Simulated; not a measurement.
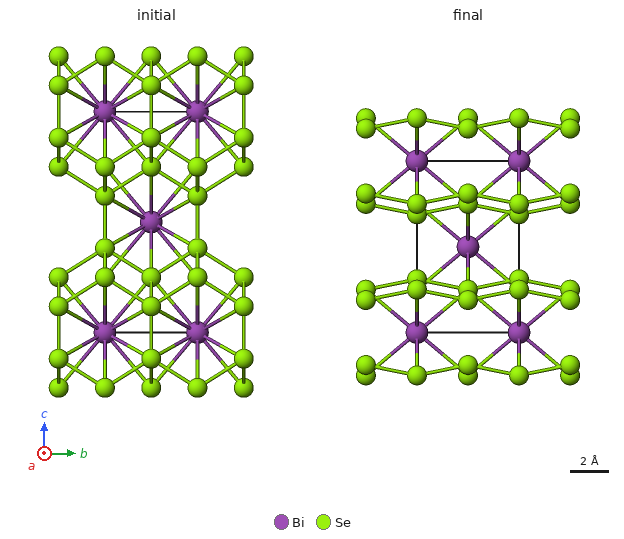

The structure of a crystal of BiSe4 (a generated structure, set up in I4/mmm) (coarse preliminary run) before (left) and after (right) a relaxation, at one scale.

Style: ball-and-stick. Shown: the conventional cell (2 times the calculation's cell), along the a axis. Lengths and directions refer to the drawn axes.

Computed with an electronic-structure code, DFT PBE, scalar-relativistic, plane waves, PAW. (plane-wave cutoff 420 eV; k-point mesh 6 × 6 × 6; occupations gaussian; smearing width 0.1 eV; no spin polarisation; cell and atoms relaxed; force threshold 0.04 eV/Å; at most 70 steps)

Q: Describe what moved and what it gained.

A: The largest moves relative to the cell, 0.65 Å, are those of Se atoms. Bi stays in place. The volume changes by −5.5 %, with a = b 4.950 → 5.461 Å (+10.3 %), c 11.820 → 9.173 Å (−22.4 %). Near-neighbour distances that change, for instance: Bi–Se 4.511 → 2.849 Å, Se–Se 2.797 → 3.475 Å, Bi–Se 3.769 → 4.234 Å, Bi–Se 3.854 → 3.566 Å. Among the angles between lasting bonds that change: Se–Se–Se 115.7° → 157.0°, Se–Se–Se 106.5° → 92.3°, Se–Se–Se 73.5° → 87.7°. The space group stays I4/mmm (No. 139). The energy falls by 420 meV per atom in 12 accepted moves (13 points after the start). Largest force component: 0.043 eV/Å at the start, 0.013 eV/Å at the end. The pressure goes from −5.38 to −0.05 GPa. At 1 point the geometry stayed and the basis and grid were re-selected for the new cell (energy shift of 0.3 meV per atom at most each time). Cost: 6.5 min on 1 thread of Intel(R) Xeon(R) Processor @ 2.50GHz (Skylake/Cascade Lake), with other jobs on the host, peak memory 0.56 GiB.

Limits of the set-up: without a dispersion correction the spacing of layers or molecules that only dispersion holds together is unreliable.
